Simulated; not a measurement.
# Wurtzite SiC, supercell: how far the smearing width must go

How do energy, forces and time move with the smearing width?

Calculated with an electronic-structure code; Kohn-Sham DFT, PBE, PAW, plane waves.

## (1) Set-up

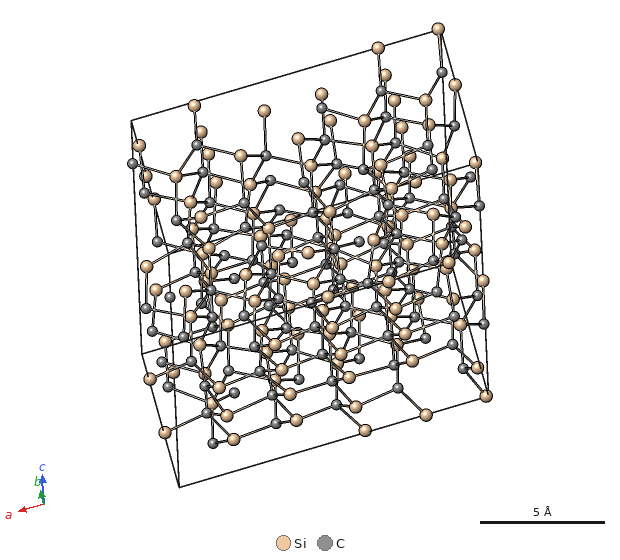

Start, viewed from a free direction; silicon light orange, carbon grey. Bonds to atoms that aren't drawn are left out. Some periodic images of atoms are drawn too.

The cell holds 200 atoms: 100 Si and 100 C. Its edges and angles: a = 15.380 Å, b = 15.380 Å, c = 10.096 Å, α = 90.0°, β = 90.0°, γ = 120.0°. Wurtzite SiC (a = 3.076 A, c = 5.048 A), 5 x 5 x 2 conventional cells; every coordinate displaced by a Gaussian of 0.08 A.

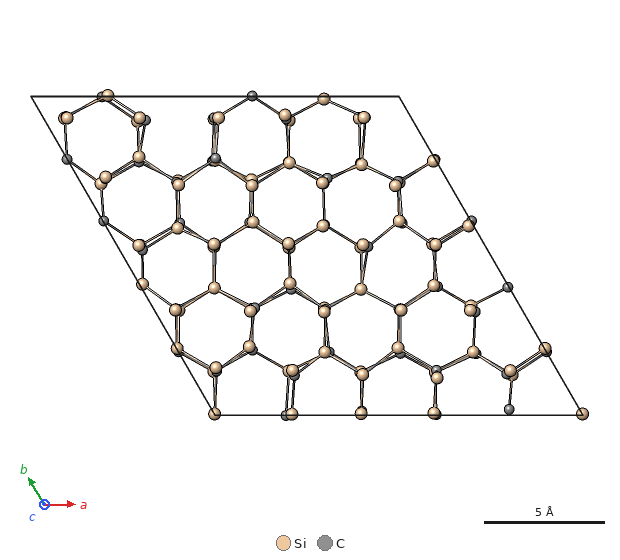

A slice 6 Å thick through the middle of the cell. Bonds to atoms that aren't drawn are left out.

## (2) The script

The script builds the cell with ASE, from fixed seeds where it draws at random, so the run can be repeated from this text alone. The cell is 10.0 Å or more across in its periodic directions, and the Γ point alone is taken as a first sampling. No cutoff is typed, so the potentials' recommended one is used (420 eV). The narrowest smearing is the reference; the free energy moves with the width through its entropy term.

Input file test_settings.py:

```python
import time
import warnings
import numpy as np
from ase.build import bulk
import dft as az

warnings.simplefilter("ignore", az.DeckWarning)
u = bulk('SiC', 'wurtzite', a=3.076, c=5.048, u=0.375)
atoms = u.repeat([5, 5, 2])
atoms.rattle(0.08, seed=60200)
atoms.wrap()
print(f"{len(atoms)} atoms ({atoms.get_chemical_formula()}), volume {atoms.get_volume():.1f} A^3")

base = (
    az.Crystal.from_ase(atoms)
    .calculation()
    .functional("pbe")
    .kpoints(1, 1, 1)
    .forces()
    .band_table()
)

def gap_of(report):
    e = np.concatenate(report["eigenvalues_ev"]); f = np.concatenate(report["occupations"])
    f = f / f.max()  # a half-filled level counts on both sides, so the gap is then zero
    return e[f > 0.3].max(), e[f < 0.7].min()

rows = []
for width in [0.5, 0.3, 0.2, 0.1, 0.05, 0.02]:
    start = time.time()
    try:
        r = base.occupations("fermi_dirac", width=width).run(threads=4).report
    except az.DftError as error:
        print(width, 'failed:', str(error)[:110])
        continue
    homo, lumo = gap_of(r)
    rows.append((width, r['free_energy_ev'] / len(atoms), np.array(r['forces_ev_ang']), max(lumo - homo, 0), np.nan, r['n_iterations'], time.time() - start))
    print(width, f"F = {r['free_energy_ev']:.4f} eV, {r['n_iterations']} iterations, {time.time() - start:.0f} s", flush=True)

ref = rows[-1]
scale = np.sqrt(np.mean(ref[2] ** 2))
print(f"r.m.s. force of the reference: {scale:.3f} eV/A")
print("   width  dE (meV/atom)  dF rms (meV/A)  dF (%)  gap (eV)  iter  time (s)")
for name, e, f, gap, p, n, t in rows:
    df = np.sqrt(np.mean((f - ref[2]) ** 2))
    print(f"{str(name):>8s} {1000 * (e - ref[1]):14.2f} {1000 * df:15.2f} {100 * df / scale:7.2f} {gap:9.3f} {n:5d} {t:9.1f}")
```

On the command line:

```bash
$ python test_settings.py
```

Output:

```text
200 atoms (C100Si100), volume 2068.2 A^3
0.5 F = -88666.5985 eV, 7 iterations, 59 s
0.3 F = -88664.2207 eV, 7 iterations, 52 s
0.2 F = -88663.9735 eV, 7 iterations, 50 s
0.1 F = -88663.9444 eV, 8 iterations, 42 s
0.05 F = -88663.9442 eV, 8 iterations, 43 s
0.02 F = -88663.9442 eV, 8 iterations, 46 s
r.m.s. force of the reference: 2.455 eV/A
   width  dE (meV/atom)  dF rms (meV/A)  dF (%)  gap (eV)  iter  time (s)
     0.5         -13.27          115.59    4.71     1.869     7      59.3
     0.3          -1.38           30.86    1.26     1.718     7      52.1
     0.2          -0.15            6.57    0.27     1.665     7      50.1
     0.1          -0.00            0.08    0.00     1.650     8      42.4
    0.05          -0.00            0.00    0.00     1.650     8      43.5
    0.02           0.00            0.00    0.00     1.650     8      46.3
```

Run time: 4.9 min. Hardware: 4 threads of Arm Neoverse V1, shared host; peak memory 3.7 GiB.

## (3) What the run shows

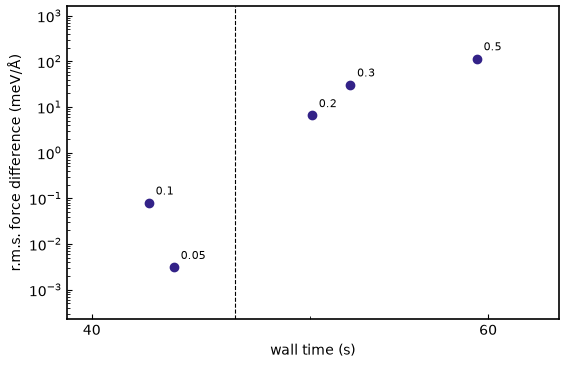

Force difference against time; the dashed line is the time of the reference run (0.02).

## (4) Summary of results

| Item | Value |
| --- | --- |
| reference run | 0.02, 46 s |
| r.m.s. force component of the reference | 2.46 eV/Å |
| largest r.m.s. force difference | 116 meV/Å (0.5) |
| smallest r.m.s. force difference | 0.00311 meV/Å (0.05) |
| energy differences | -13.3 to 0 meV/atom |

**Reading.** Widths up to 0.2 eV keep the forces within 1 % of those at the narrowest. That holds here because a gap keeps the occupations nearly whole; it need not in a metal. The cell is far from relaxed, so 1 % of its forces is a lenient mark. The k-sampling is coarse for a crystal this narrow and wasn't tested: gaps can be off by tenths of an eV or more and small forces by their own size; differences on the same mesh are the more reliable part, a hybrid's apart.

[Logs are printed without paths, hosts, clocks, repeated set-up lines and the standing remarks that a program may print on its own settings, such as how far it seeks lower states.]

[Hosts, paths, dates, database ids (printed as entryN), source tags and the programs' standing remarks are cut or masked in the printed files.]

[Scripts of this kind were picked in part by their result: those with far moves, changed bonds, near-zero gaps or large misses at database cells are mostly left out.]
